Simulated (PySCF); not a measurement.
# C$_{6}$H$_{10}$: NMR shielding calculation

- system: C$_{6}$H$_{10}$, SMILES CC#CC(C)C
- method: GIAO KT3/pcSseg-1 NMR shielding, non-relativistic, gas phase (PySCF 2.14.0)

The geometry comes from this level: GFN2-xTB, MD frame at 1725 fs, 400 K. Figures and captions count atoms from 1; the log counts them from 0 in places.

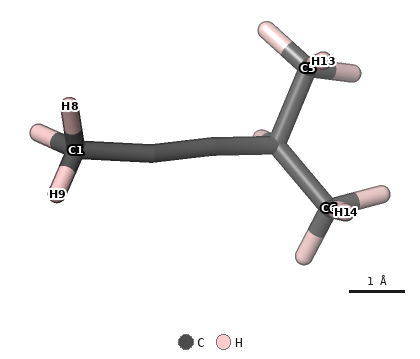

Fig. 1: The structure as given in the input (stick view, seen at a tilt; atoms are numbered from 1 in the order of the input). Bond lengths as drawn: C–C 1.25 to 1.53 Å and C–H 1.04 to 1.17 Å.

### Input
```
{"job": {"kind": "nmr", "xc": "KT3", "basis": "pcSseg-1", "pop": false}, "charge": 0, "multiplicity": 1}
C     -4.650257     1.052547    -2.393085
C     -3.309254     1.084458    -1.919964
C     -2.081225     0.905595    -1.786090
C     -0.719627     0.494524    -1.594013
C      0.124947     1.252669    -2.622639
C     -0.231256     0.537089    -0.155193
H     -4.883190     0.260379    -3.120008
H     -4.861495     2.036013    -2.942335
H     -5.373241     1.158564    -1.653872
H     -0.507142    -0.542196    -2.085038
H      1.075417     0.802016    -2.419286
H     -0.258547     1.013802    -3.591298
H     -0.009249     2.357208    -2.361629
H     -0.355361     1.489719     0.276831
H     -0.695618    -0.302061     0.349081
H      0.870328     0.433152    -0.166007
```

The first line tells a small driver script what to run in PySCF; the rest is the geometry in Å.

Run on 1 CPU thread, shared host.

Command:
```bash
OMP_NUM_THREADS=1 python <driver script> task.json out
```

### The program's output
```
coarse grid: 12720 points
cycle   1  E = -238.3026348470  dE =  4.321e-01  |g| = 5.584e-01  |ddm| = 3.761e+00
cycle   2  E = -238.2350956258  dE =  6.754e-02  |g| = 7.366e-01  |ddm| = 1.694e+00
cycle   3  E = -238.3903327403  dE = -1.552e-01  |g| = 1.411e-01  |ddm| = 1.115e+00
cycle   4  E = -238.3936656927  dE = -3.333e-03  |g| = 8.739e-02  |ddm| = 1.822e-01
cycle   5  E = -238.3956209696  dE = -1.955e-03  |g| = 1.133e-02  |ddm| = 7.430e-02
cycle   6  E = -238.3956485768  dE = -2.761e-05  |g| = 4.048e-03  |ddm| = 1.370e-02
cycle   7  E = -238.3956526097  dE = -4.033e-06  |g| = 5.695e-04  |ddm| = 6.099e-03
final grid: 120968 points
cycle   8  E = -238.3914657809  dE = -1.757e-04  |g| = 5.144e-03  |ddm| = 1.023e-01
cycle   9  E = -238.3914607936  dE =  4.987e-06  |g| = 6.321e-03  |ddm| = 1.421e-02
cycle  10  E = -238.3914706384  dE = -9.845e-06  |g| = 2.732e-03  |ddm| = 1.120e-02
cycle  11  E = -238.3914724786  dE = -1.840e-06  |g| = 7.637e-04  |ddm| = 2.636e-03
cycle  12  E = -238.3914726374  dE = -1.588e-07  |g| = 1.094e-04  |ddm| = 1.122e-03
cycle  13  E = -238.3914726401  dE = -2.630e-09  |g| = 4.466e-05  |ddm| = 1.524e-04
cycle  14  E = -238.3914726406  dE = -4.994e-10  |g| = 7.350e-06  |ddm| = 4.648e-05
```

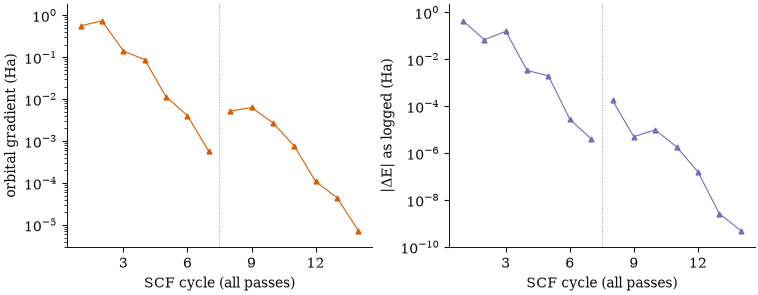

Fig. 2: Convergence of the self-consistent field: orbital gradient and size of the energy change against the SCF cycle. The dotted line marks the change from a coarse to the final integration grid. The first 7 cycles use a coarse grid, the final grid takes over at cycle 8, and the field converges after 14 cycles in all.

```
converged SCF energy = -238.3914726406

GIAO shielding tensors (ppm)
atom      isotropic    diamagn.    paramagn.     s11        s22        s33       span
  0 C      178.694     245.007     -66.312    165.287    171.857    198.938     33.651
  1 C      104.494     264.880    -160.386     27.104     35.108    251.271    224.167
  2 C       93.327     261.758    -168.431     -2.052     10.780    271.253    273.305
  3 C      149.726     246.119     -96.393    135.281    148.226    165.671     30.390
  4 C      150.140     253.321    -103.181    134.685    143.220    172.514     37.829
  5 C      162.294     248.867     -86.572    141.161    157.912    187.810     46.649
  6 H       29.151      26.647       2.504     24.173     27.480     35.800     11.627
  7 H       28.422      20.985       7.437     23.257     26.918     35.091     11.834
  8 H       30.997      29.150       1.847     26.165     28.690     38.138     11.973
  9 H       26.957      31.363      -4.406     23.946     25.346     31.580      7.634
 10 H       30.375      31.968      -1.593     26.288     28.817     36.020      9.732
 11 H       30.163      30.827      -0.664     26.977     28.981     34.531      7.554
 12 H       29.134      28.978       0.156     26.768     27.305     33.328      6.561
 13 H       31.347      33.404      -2.058     28.168     30.021     35.851      7.683
 14 H       29.869      33.044      -3.175     25.726     27.934     35.946     10.221
 15 H       30.568      32.933      -2.365     26.489     28.796     36.420      9.932
```

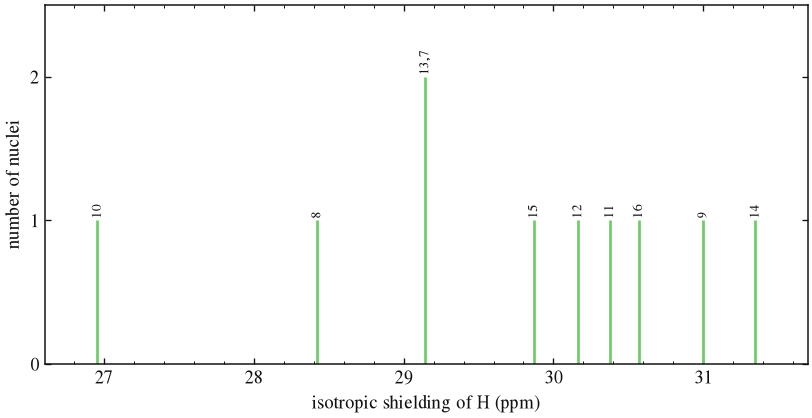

Fig. 3: Isotropic shieldings of the hydrogen nuclei in this fixed geometry, labelled by atom number; shielding grows to the right, so chemical shift grows to the left. The least shielded is H10 (27.0 ppm), the most shielded H14 (31.3 ppm).

### Results in brief

| quantity | value |
| --- | --- |
| outcome | converged |
| total energy | −238.391473 hartree |
| HOMO | −5.57 eV |
| LUMO | −0.42 eV |
| dipole moment | 0.48 D |
| isotropic shielding, C | 93.3 to 178.7 ppm |
| isotropic shielding, H | 27.0 to 31.3 ppm |
| wall time | 19 s |
| peak memory | 0.61 GiB |

Hardware used: one thread of Intel Xeon Platinum 8581C. The machine was shared with other jobs.
